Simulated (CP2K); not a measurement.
# CH6ClSi2 (SMILES C[Si]([SiH3])Cl): GFN1-xTB

What is the energy change on altering one bond length of CH6ClSi2 at GFN1-xTB? 

Program for the calculation: CP2K 2026.2.

4 further runs of the same task are left out: 4 set aside as unsound or not needed. Runs told in other sessions of the task aren't counted.

## Step 1: The molecule

The species is CH6ClSi2 (10 atoms), meant as a doublet with charge 0. As SMILES, `C[Si]([SiH3])Cl`. Geometry: relaxed at PBE0-D4/def2-TZVP.

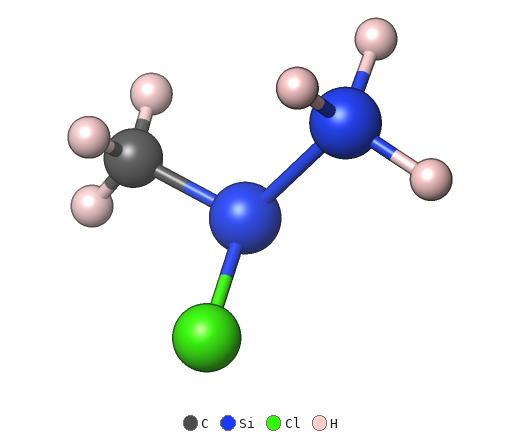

The structure, seen from a chosen angle (carbon dark grey, silicon blue, chlorine green, hydrogen pink).

## Step 2: A single-point energy at GFN1-xTB

File run.inp:

```
&global
   project_name run
   run_type ENERGY
   print_level MEDIUM
&end

&force_eval
   method Quickstep
   &dft
      multiplicity 2
      uks T
      &qs
         method XTB
         eps_default 1.0E-10
         &xtb
            gfn_type 1
            check_atomic_charges F
         &end
      &end
      &poisson
         periodic NONE
         poisson_solver ANALYTIC
      &end
      ! self-consistent field
      &scf
         scf_guess ATOMIC
         eps_scf 1.0E-06
         max_scf 150
         added_mos 4
         &diagonalization
            algorithm STANDARD
         &end
         &mixing
            method BROYDEN_MIXING
            alpha 0.3
            nbuffer 8
         &end
      &end
      ! extra output
      &print
         &moments
            periodic F
            reference COM
            max_moment 1
         &end
         &mo ON
            energies T
            occupation_numbers T
            ndigits 6
            &each
               qs_scf 0
            &end
            add_last NUMERIC
         &end
         &hirshfeld OFF
         &end
      &end
   &end
   ! atoms, cell and kinds
   &subsys
      ! box in angstrom
      &cell
         abc 14.6 14.5 13.7
         periodic NONE
      &end
      &coord
         UNIT bohr
         C     -1.5450401     2.6000742    -1.4343021
         Si    -0.7434183    -0.8454635    -1.4086019
         Si     2.3687717    -2.0293769     1.4955293
         Cl    -4.0120775    -2.8583997    -0.6236096
         H      0.1487214     3.7155795    -1.8235857
         H     -2.3120799     3.1762517     0.3962756
         H     -2.9509963     3.0086330    -2.8880684
         H      2.8166368    -4.7915896     1.2782108
         H      1.6467073    -1.4189953     4.1481378
         H      4.7398111    -0.6534673     0.8651166
      &end
      &topology
         &center_coordinates
         &end
      &end
   &end
&end
```

On the command line:

```sh
$ OMP_NUM_THREADS=1 cp2k.psmp run.inp > run.out
```

The log of the run:

```text
CP2K| version string:                                       CP2K version 2026.2
[...]
 GLOBAL| Method name                                                        CP2K
[...]
 GLOBAL| Run type                                                         ENERGY
[...]
                             - Atoms:                                         10
[...]
                             - Spherical basis functions:                     43
[...]
 Number of electrons:                                                         13
[...]
     1 NoMix/Diag. 0.30E+00    0.0     0.12490821       -13.2899612420 -1.33E+01
[...]
    34 Broy./Diag. 0.30E+00    0.0     0.00000036       -13.2981498011  1.20E-07
  *** SCF run converged in    34 steps ***
[...]
 TB_DIPOLE| Moment [Debye]          0.30382729       0.87670373      -0.76619879
 TB_DIPOLE| Derivative [a.u.]       0.00000000       0.00000000       0.00000000
[...]
 ENERGY| Total FORCE_EVAL ( QS ) energy [hartree]            -13.298149801142872
[...]
```

Run time: 0.41 s. Hardware: 1 thread of Arm Neoverse V1, shared host.

## Step 3: The distorted shape at the same level

File job.inp:

```
&GLOBAL
  PROJECT job
  RUN_TYPE ENERGY
  PRINT_LEVEL MEDIUM
&END GLOBAL
&FORCE_EVAL
  METHOD QUICKSTEP
  &DFT
    MULTIPLICITY 2
    SPIN_POLARIZED T
    # Quickstep
    &QS
      METHOD XTB
      EPS_DEFAULT 1.0E-10
      &XTB
        GFN_TYPE 1
        CHECK_ATOMIC_CHARGES F
      &END XTB
    &END QS
    # isolated system
    &POISSON
      PERIODIC NONE
      POISSON_SOLVER ANALYTIC
    &END POISSON
    &SCF
      SCF_GUESS ATOMIC
      EPS_SCF 1.0E-06
      MAX_SCF 150
      ADDED_MOS 4
      &DIAGONALIZATION
        ALGORITHM STANDARD
      &END DIAGONALIZATION
      &MIXING
        METHOD BROYDEN_MIXING
        ALPHA 0.3
        NBUFFER 8
      &END MIXING
    &END SCF
    &PRINT
      &MOMENTS
        PERIODIC F
        REFERENCE COM
        MAX_MOMENT 1
      &END MOMENTS
      &MO ON
        ENERGIES T
        OCCUPATION_NUMBERS T
        NDIGITS 6
        &EACH
          QS_SCF 0
        &END EACH
        ADD_LAST NUMERIC
      &END MO
      &HIRSHFELD OFF
      &END HIRSHFELD
    &END PRINT
  &END DFT
  # structure
  &SUBSYS
    # box in angstrom
    &CELL
      ABC 14.6 14.5 13.7
      PERIODIC NONE
    &END CELL
    &COORD
      UNIT bohr
      C     -1.1615164     2.3119816    -2.3496004
      Si    -0.3598946    -1.1335560    -2.3239002
      Si     2.7522954    -2.3174694     0.5802310
      Cl    -3.6285538    -3.1464923    -1.5389079
      H      0.5322451     3.4274870    -2.7388840
      H     -2.3120799     3.1762517     0.3962756
      H     -2.5674726     2.7205404    -3.8033667
      H      3.2001605    -5.0796821     0.3629125
      H      2.0302310    -1.7070879     3.2328395
      H      5.1233348    -0.9415598    -0.0501817
    &END COORD
    &TOPOLOGY
      &CENTER_COORDINATES
      &END CENTER_COORDINATES
    &END TOPOLOGY
  &END SUBSYS
&END FORCE_EVAL
```

On the command line:

```sh
$ OMP_NUM_THREADS=1 cp2k.psmp -i job.inp > job.out 2>&1
```

The log of the run:

```text
CP2K| version string:                                       CP2K version 2026.2
[...]
 GLOBAL| Method name                                                        CP2K
[...]
 GLOBAL| Run type                                                         ENERGY
[...]
                             - Atoms:                                         10
[...]
                             - Spherical basis functions:                     43
[...]
 Number of electrons:                                                         13
[...]
     1 NoMix/Diag. 0.30E+00    0.0     0.13882403       -13.2220970948 -1.32E+01
[...]
    46 Broy./Diag. 0.30E+00    0.0     0.00000071       -13.2320044628  1.11E-07
  *** SCF run converged in    46 steps ***
[...]
 TB_DIPOLE| Moment [Debye]          0.53668175       0.59503478      -0.86273395
 TB_DIPOLE| Derivative [a.u.]       0.00000000       0.00000000       0.00000000
[...]
 ENERGY| Total FORCE_EVAL ( QS ) energy [hartree]            -13.232004462811252
[...]
```

Run time: 0.44 s. Hardware: 1 thread of Arm Neoverse V1, shared host.

## Step 4: Results

Level: GFN1-xTB.

| quantity | value |
| --- | --- |
| first shape: total energy | -13.29815 Eh |
| first shape: dipole moment (from atomic charges alone) | 1.20 D |
| first shape: HOMO energy (highest over α and β) | -8.68 eV |
| first shape: LUMO energy (lowest over α and β) | -8.68 eV |
| first shape: dispersion energy | -10.67 kJ/mol |
| distorted shape: total energy | -13.23200 Eh |
| distorted shape: dipole moment (from atomic charges alone) | 1.18 D |
| distorted shape: HOMO energy (highest over α and β) | -8.79 eV |
| distorted shape: LUMO energy (lowest over α and β) | -8.79 eV |
| distorted shape: dispersion energy | -11.69 kJ/mol |
| energy change with the C1–H6 bond stretched from 1.094 to 1.641 Å | 1.800 eV |

With the C1–H6 bond stretched from 1.094 to 1.641 Å the energy rises by 1.80 eV (174 kJ/mol). The first shape isn't relaxed at this level, so the change isn't measured from a minimum. The dipole (first shape) comes from point charges on the atoms alone, without atomic dipoles, so it is partial. HOMO and LUMO (first shape) coincide because both belong to a partly filled level; that is no closing of a gap. The dipole (distorted shape) comes from point charges on the atoms alone, without atomic dipoles, so it is partial. HOMO and LUMO (distorted shape) coincide because both belong to a partly filled level; that is no closing of a gap.
